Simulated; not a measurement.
# Run report: Pb33S32, single-point calculation (part 1 of 2)

Pb33S32 (defect cell, 65 atoms in the cell), computed with DFT, HSE06, PAW, plane waves (unnamed code).

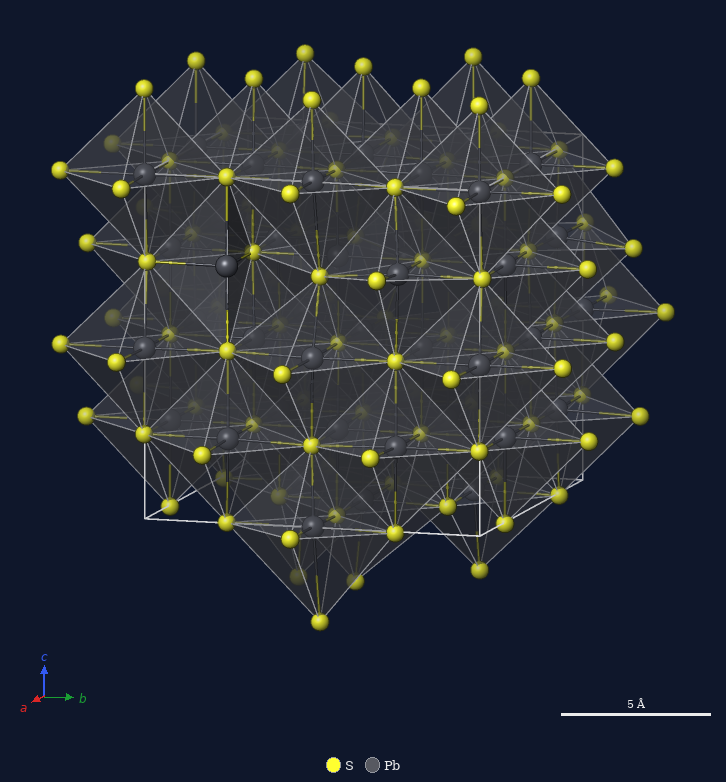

*The input geometry (polyhedral view of the cell of the calculation, seen slightly off an axis; polyhedra are completed across the faces of the cell). An atom can appear more than once, as a periodic image.*

### Input
```yaml
crystal:
  lattice:
    - [11.800000, 0.000000, 0.000000]
    - [0.000000, 11.800000, 0.000000]
    - [0.000000, 0.000000, 11.800000]
  atoms:
    - { symbol: S, position: [0.247036, 0.005014, 0.995317] }
    - { symbol: S, position: [0.248681, 0.991207, 0.493067] }
    - { symbol: S, position: [0.264899, 0.515141, 0.009643] }
    - { symbol: S, position: [0.747072, 0.997167, 0.994534] }
    - { symbol: S, position: [0.748703, 0.998812, 0.494049] }
    - { symbol: S, position: [0.754828, 0.497152, 0.995285] }
    - { symbol: S, position: [0.740917, 0.498827, 0.493071] }
    - { symbol: S, position: [0.992518, 0.242669, 0.000179] }
    - { symbol: S, position: [0.995790, 0.246028, 0.496681] }
    - { symbol: S, position: [0.996923, 0.746270, 0.995674] }
    - { symbol: S, position: [0.999506, 0.749071, 0.493059] }
    - { symbol: S, position: [0.496134, 0.247067, 0.995645] }
    - { symbol: S, position: [0.498812, 0.249643, 0.492974] }
    - { symbol: S, position: [0.499936, 0.750103, 0.991849] }
    - { symbol: S, position: [0.503173, 0.753296, 0.488252] }
    - { symbol: S, position: [0.997723, 0.997266, 0.244972] }
    - { symbol: S, position: [0.996737, 0.005602, 0.744718] }
    - { symbol: S, position: [0.996754, 0.497365, 0.236270] }
    - { symbol: S, position: [0.983358, 0.517592, 0.724924] }
    - { symbol: S, position: [0.498096, 0.998675, 0.243627] }
    - { symbol: S, position: [0.499210, 0.990391, 0.743881] }
    - { symbol: S, position: [0.498866, 0.498496, 0.252304] }
    - { symbol: S, position: [0.511942, 0.478318, 0.763775] }
    - { symbol: S, position: [0.247216, 0.246946, 0.236319] }
    - { symbol: S, position: [0.267562, 0.233588, 0.724971] }
    - { symbol: S, position: [0.248353, 0.749113, 0.252387] }
    - { symbol: S, position: [0.228074, 0.762186, 0.763958] }
    - { symbol: S, position: [0.747164, 0.247804, 0.244961] }
    - { symbol: S, position: [0.755550, 0.246822, 0.744704] }
    - { symbol: S, position: [0.748532, 0.748166, 0.243613] }
    - { symbol: S, position: [0.740236, 0.749317, 0.743902] }
    - { symbol: S, position: [0.230587, 0.481005, 0.479316] }
    - { symbol: Pb, position: [0.319401, 0.569622, 0.673574] }
    - { symbol: Pb, position: [0.996409, 0.998226, 0.995994] }
    - { symbol: Pb, position: [0.998420, 0.998430, 0.493891] }
    - { symbol: Pb, position: [0.990560, 0.499592, 0.000675] }
    - { symbol: Pb, position: [0.994949, 0.498412, 0.489579] }
    - { symbol: Pb, position: [0.497719, 0.997971, 0.994994] }
    - { symbol: Pb, position: [0.499915, 0.998058, 0.492735] }
    - { symbol: Pb, position: [0.500871, 0.497950, 0.999025] }
    - { symbol: Pb, position: [0.505553, 0.496622, 0.487865] }
    - { symbol: Pb, position: [0.249562, 0.240720, 0.000696] }
    - { symbol: Pb, position: [0.248357, 0.245291, 0.489693] }
    - { symbol: Pb, position: [0.247862, 0.751046, 0.999128] }
    - { symbol: Pb, position: [0.246453, 0.755752, 0.487827] }
    - { symbol: Pb, position: [0.748183, 0.246429, 0.996020] }
    - { symbol: Pb, position: [0.748329, 0.248535, 0.493931] }
    - { symbol: Pb, position: [0.747869, 0.747775, 0.994964] }
    - { symbol: Pb, position: [0.747887, 0.750009, 0.492691] }
    - { symbol: Pb, position: [0.248076, 0.998247, 0.244256] }
    - { symbol: Pb, position: [0.248055, 0.997878, 0.744454] }
    - { symbol: Pb, position: [0.248010, 0.498162, 0.244634] }
    - { symbol: Pb, position: [0.176800, 0.426931, 0.814593] }
    - { symbol: Pb, position: [0.748175, 0.998207, 0.244442] }
    - { symbol: Pb, position: [0.748181, 0.998244, 0.744489] }
    - { symbol: Pb, position: [0.748070, 0.498127, 0.244271] }
    - { symbol: Pb, position: [0.747634, 0.498114, 0.744438] }
    - { symbol: Pb, position: [0.996701, 0.246749, 0.243680] }
    - { symbol: Pb, position: [0.991278, 0.241323, 0.742292] }
    - { symbol: Pb, position: [0.997596, 0.748522, 0.244311] }
    - { symbol: Pb, position: [0.992968, 0.752942, 0.744285] }
    - { symbol: Pb, position: [0.498473, 0.247735, 0.244378] }
    - { symbol: Pb, position: [0.502896, 0.243199, 0.744399] }
    - { symbol: Pb, position: [0.499582, 0.749674, 0.245041] }
    - { symbol: Pb, position: [0.504895, 0.754986, 0.746679] }
  symmetry: { detect: false }
kpoints:
  mp_grid: { grid: [1, 1, 1], shift: [0.25, 0.25, 0.25] }
hamiltonian:
  xc: hse06
scf:
  occupations: { method: fermi_dirac, width: 0.01 }
output:
  forces: true
  eigenvalues: true
  populations: true
  eigenstates: { kpoints: [[0.25, 0.25, 0.25]], e_range: [-6.0, 6.0], localisation: true }
```

Launched with:
```bash
dft run in.yaml --threads 4 --pin off --max-ram 42750MiB --runs-dir r --events-out ev --progress --plain --backend cuda --devices 0, --max-vram 37GiB
```

### Output
```
Pseudopotentials: kind: paw
Functional definition: HSE06
  parameter a = 0.25
  parameter omega = 0.11/bohr
  exchange = pbe_x - a*pbe_x_sr(omega) + a*exact_x_sr(omega)
  correlation = pbe_c
Crystal: 65 atoms, lattice volume = 1643.032 Å³
Basis set: ecut = 420 eV, 31967 PW (Γ), exchange–correlation on 160×160×160 points (8 copies of the dense FFT grid, shifted against one another)
Bands: 393, of which v1, the nominal top of the filled ones, is band 327 counted from 1 (326 counted from 0)
Symmetry: 1 space group operations
k-points: 1
Non-local potential: S, projectors of the file, l = 0: 2, l = 1: 2, l = 2: 2
Non-local potential: Pb, projectors of the file, l = 0: 2, l = 1: 2, l = 2: 2, l = 3: 2
PAW form: soft (Blöchl's): semilocal exchange-correlation on the pseudo side does not see the compensation charge
PAW frozen core: S, regenerated for the run's functional, and the local potential with it (the file was generated under x = pbe(κ = 0.804, μ = 0.2195149727645171), c = pbe(β = 0.06672455060314922))
PAW frozen core: Pb, regenerated for the run's functional, and the local potential with it (the file was generated under x = pbe(κ = 0.804, μ = 0.2195149727645171), c = pbe(β = 0.06672455060314922))
PAW one-centre angular grid: S, 110 points (default); XC on 64 Gauss nodes
PAW one-centre angular grid: Pb, 590 points (default); XC on 64 Gauss nodes
Initial density: superposition of atomic densities (neutral atoms: chi_scale 0, normalization atom), corrected by the library's trained network
Initial wavefunctions: pseudopotential atomic-orbital guess
Functional: x = pbe(κ = 0.804, μ = 0.2195149727645171), c = pbe(β = 0.06672455060314922), warm-up for x = pbe(κ = 0.804, μ = 0.2195149727645171) + 0.25 (exact − pbe) at short range (hse, ω = 0.20786987370883472 Å⁻¹), c = pbe(β = 0.06672455060314922); HSE06 as pw.x's `hse` composes it (authors' and Libxc's form: `xc: wpbeh`)
SCF iter   1: F=—  HF=-421808.484990 eV  |F-HF|=—  |Δ(HF+E_count)|=         —  Δρ=1.89e-3  dr2=1.74e-1  ethr=1.77e-3  ⟨swp⟩=20.0  Hψ=1785  notcnv=3
preconditioner: auto → none  [insulator: Δε(μ)=0.877 eV  Ē_g=14.144 eV  σ=0.010 eV  W_gap=1.00  n_scr=364 (ndim 8)  ℏωp=23.4 eV  f_vac=0.000  D(μ)=0.00/eV (n_scr^D=0)]
SCF iter   2: F=—  HF=-421808.472262 eV  |F-HF|=—  |Δ(HF+E_count)|=   1.27e-2  Δρ=8.71e-4  dr2=4.29e-2  ethr=2.66e-5  ⟨swp⟩=12.0  Hψ=1414  notcnv=0  defer=21
SCF iter   3: F=—  HF=-421808.465497 eV  |F-HF|=—  |Δ(HF+E_count)|=   6.76e-3  Δρ=4.16e-4  dr2=4.84e-3  ethr=6.56e-6  ⟨swp⟩=8.0  Hψ=1147  notcnv=0  defer=20
SCF iter   4: F=—  HF=-421808.465695 eV  |F-HF|=—  |Δ(HF+E_count)|=   1.98e-4  Δρ=1.81e-4  dr2=8.60e-4  ethr=7.41e-7  ⟨swp⟩=13.0  Hψ=1117  notcnv=0  defer=21
iter 5 solved again at ethr=9.74e-9 eV; its pass at ethr=1.31e-7 eV (dr2=6.37e-5 eV) is discarded
SCF iter   5: F=—  HF=-421808.465758 eV  |F-HF|=—  |Δ(HF+E_count)|=   6.32e-5  Δρ=6.54e-5  dr2=6.38e-5  ethr=9.74e-9  ⟨swp⟩=9.0  Hψ=1972  notcnv=0  defer=19
SCF iter   6: F=-421808.465799 eV  HF=-421808.465799 eV  |F-HF|=1.94e-7  |Δ(HF+E_count)|=   4.08e-5  Δρ=1.82e-5  dr2=6.77e-6  ethr=9.74e-9  ⟨swp⟩=6.0  Hψ=939  notcnv=0  defer=17
SCF 1 stopped early in 6 iterations: F = -421808.465799 eV  dr2 = 6.77e-6
  greatest PAW one-centre occupation: 0.981 electrons in one spin orbital (limit 2), on the Pb atom at site 50 (counted from 0), in its partial waves of l = 2
Initial density: handed on by an earlier stage of this run
Initial wavefunctions: those handed on with the density
Functional: x = pbe(κ = 0.804, μ = 0.2195149727645171) + 0.25 (exact − pbe) at short range (hse, ω = 0.20786987370883472 Å⁻¹), c = pbe(β = 0.06672455060314922); HSE06 as pw.x's `hse` composes it (authors' and Libxc's form: `xc: wpbeh`)
Exchange kernel: α = 0.2500, screened, ω = 0.2079 Å⁻¹, Wigner–Seitz truncation, v(0) = 973.8252 eV·Å³, q-mesh 1×1×1, nearest image of the exchange supercell L = 11.80 Å, pair-density grid 54×54×54, without the augmentation charges, whose exchange is taken in its separable form (sized by the pseudopotential files, 80×80×80 at the most)
Frozen-core exchange: fock
SCF iter   1: F=—  HF=-421945.403826 eV  |F-HF|=—  |Δ(HF+E_count)|=         —  Δρ=5.69e-3  dr2=3.89e-1  ethr=1.04e-8  ⟨swp⟩=20.0  Hψ=3119  notcnv=3
preconditioner: auto → none  [insulator: Δε(μ)=1.215 eV  Ē_g=15.970 eV  σ=0.010 eV  W_gap=1.00  n_scr=364 (ndim 8)  ℏωp=23.4 eV  f_vac=0.000  D(μ)=0.00/eV (n_scr^D=0)]
SCF iter   2: F=—  HF=-421945.281466 eV  |F-HF|=—  |Δ(HF+E_count)|=   1.22e-1  Δρ=1.85e-3  dr2=6.63e-2  ethr=1.04e-8  ⟨swp⟩=7.0  Hψ=2075  notcnv=0
SCF iter   3: F=—  HF=-421945.446510 eV  |F-HF|=—  |Δ(HF+E_count)|=   1.65e-1  Δρ=1.25e-3  dr2=1.10e-1  ethr=1.04e-8  ⟨swp⟩=8.0  Hψ=2194  notcnv=0
SCF iter   4: F=—  HF=-421945.465759 eV  |F-HF|=—  |Δ(HF+E_count)|=   1.92e-2  Δρ=1.12e-3  dr2=2.25e-1  ethr=1.04e-8  ⟨swp⟩=13.0  Hψ=2311  notcnv=0
SCF iter   5: F=—  HF=-421945.429977 eV  |F-HF|=—  |Δ(HF+E_count)|=   3.58e-2  Δρ=4.69e-4  dr2=3.69e-2  ethr=1.04e-8  ⟨swp⟩=7.0  Hψ=2028  notcnv=0
SCF iter   6: F=—  HF=-421945.423455 eV  |F-HF|=—  |Δ(HF+E_count)|=   6.52e-3  Δρ=1.14e-4  dr2=2.34e-3  ethr=1.04e-8  ⟨swp⟩=6.0  Hψ=1838  notcnv=0
SCF iter   7: F=—  HF=-421945.426032 eV  |F-HF|=—  |Δ(HF+E_count)|=   2.58e-3  Δρ=1.04e-4  dr2=3.80e-4  ethr=1.04e-8  ⟨swp⟩=8.0  Hψ=1608  notcnv=0
SCF iter   8: F=-421945.425932 eV  HF=-421945.425940 eV  |F-HF|=8.13e-6  |Δ(HF+E_count)|=   9.18e-5  Δρ=2.05e-5  dr2=3.93e-5  ethr=1.04e-8  ⟨swp⟩=5.0  Hψ=1005  notcnv=0
SCF 2 stopped early in 8 iterations: F = -421945.425932 eV  dr2 = 3.93e-5
  Residual-converged pass: ⟨swp⟩=5.0  Hψ=1188  notcnv=0  max |occ|·‖R‖ = 6.3e-6 eV (tolerance 6.7e-6 eV)  dr2=3.85e-5  dr2_onsite=1.08e-6  max |Δocc| = 0.0e0
  greatest PAW one-centre occupation: 0.982 electrons in one spin orbital (limit 2), on the Pb atom at site 50 (counted from 0), in its partial waves of l = 2
hybrid outer 1: dexx = +1.730e-1 eV, tail = 4.95e-4 eV
SCF iter   1: F=—  HF=-421945.420116 eV  |F-HF|=—  |Δ(HF+E_count)|=         —  Δρ=4.47e-5  dr2=6.12e-5  ethr=3.78e-7  ⟨swp⟩=13.0  Hψ=990  notcnv=0
preconditioner: auto → none  [insulator: Δε(μ)=1.209 eV  Ē_g=15.941 eV  σ=0.010 eV  W_gap=1.00  n_scr=364 (ndim 8)  ℏωp=23.4 eV  f_vac=0.001  D(μ)=0.00/eV (n_scr^D=0)]
SCF iter   2: F=—  HF=-421945.420138 eV  |F-HF|=—  |Δ(HF+E_count)|=   2.24e-5  Δρ=1.41e-5  dr2=7.49e-6  ethr=8.02e-9  ⟨swp⟩=5.0  Hψ=1176  notcnv=0
SCF iter   3: F=—  HF=-421945.420145 eV  |F-HF|=—  |Δ(HF+E_count)|=   7.31e-6  Δρ=8.64e-6  dr2=3.38e-6  ethr=9.38e-10  ⟨swp⟩=10.0  Hψ=1287  notcnv=0  defer=14
SCF iter   4: F=—  HF=-421945.420146 eV  |F-HF|=—  |Δ(HF+E_count)|=   2.87e-7  Δρ=6.65e-6  dr2=3.97e-6  ethr=4.76e-10  ⟨swp⟩=7.0  Hψ=1032  notcnv=0  defer=8
SCF iter   5: F=—  HF=-421945.420145 eV  |F-HF|=—  |Δ(HF+E_count)|=   6.81e-7  Δρ=4.00e-6  dr2=1.42e-6  ethr=4.76e-10  ⟨swp⟩=5.0  Hψ=745  notcnv=0  defer=6
SCF iter   6: F=—  HF=-421945.420145 eV  |F-HF|=—  |Δ(HF+E_count)|=   1.85e-7  Δρ=1.19e-6  dr2=1.43e-7  ethr=1.75e-10  ⟨swp⟩=5.0  Hψ=895  notcnv=0  defer=6
SCF iter   7: F=-421945.420145 eV  HF=-421945.420145 eV  |F-HF|=6.10e-8  |Δ(HF+E_count)|=   3.13e-7  Δρ=1.07e-6  dr2=6.67e-8  ethr=1.60e-11  ⟨swp⟩=9.0  Hψ=1308  notcnv=0  defer=19
SCF 3 converged in 7 iterations: F = -421945.420145 eV  dr2 = 6.67e-8
  Residual-converged pass: ⟨swp⟩=4.0  Hψ=840  notcnv=0  max |occ|·‖R‖ = 2.4e-6 eV (tolerance 2.5e-6 eV)  dr2=6.74e-8  dr2_onsite=2.52e-9  max |Δocc| = 0.0e0
hybrid outer 2: dexx = +7.712e-6 eV, tail = 2.57e-7 eV, Δε = 2.74e-3 eV (about 9.03e-5 eV left of the loop's levels), ΔF = 1.50e-2 eV/Å (tail 2.11e-3)
SCF iter   1: F=—  HF=-421945.420144 eV  |F-HF|=—  |Δ(HF+E_count)|=         —  Δρ=8.73e-7  dr2=6.90e-8  ethr=1.96e-10  ⟨swp⟩=20.0  Hψ=1309  notcnv=14
preconditioner: auto → none  [insulator: Δε(μ)=1.207 eV  Ē_g=15.941 eV  σ=0.010 eV  W_gap=1.00  n_scr=364 (ndim 8)  ℏωp=23.4 eV  f_vac=0.001  D(μ)=0.00/eV (n_scr^D=0)]
SCF iter   2: F=-421945.420144 eV  HF=-421945.420144 eV  |F-HF|=2.85e-9  |Δ(HF+E_count)|=   5.30e-9  Δρ=3.60e-7  dr2=4.53e-9  ethr=1.01e-11  ⟨swp⟩=5.0  Hψ=854  notcnv=0
SCF 4 converged in 2 iterations: F = -421945.420144 eV  dr2 = 4.53e-9
  Residual-converged pass: ⟨swp⟩=4.0  Hψ=1115  notcnv=0  max |occ|·‖R‖ = 1.3e-6 eV (tolerance 1.9e-6 eV)  dr2=7.12e-9  dr2_onsite=6.53e-11  max |Δocc| = 0.0e0
```

Timing: the HSE06 single point behind this (65 atoms in its input) took 59 s of wall time on one NVIDIA H100 GPU, with 4 threads of AMD EPYC 7R13. The host was shared, and the unnamed code was a development build.
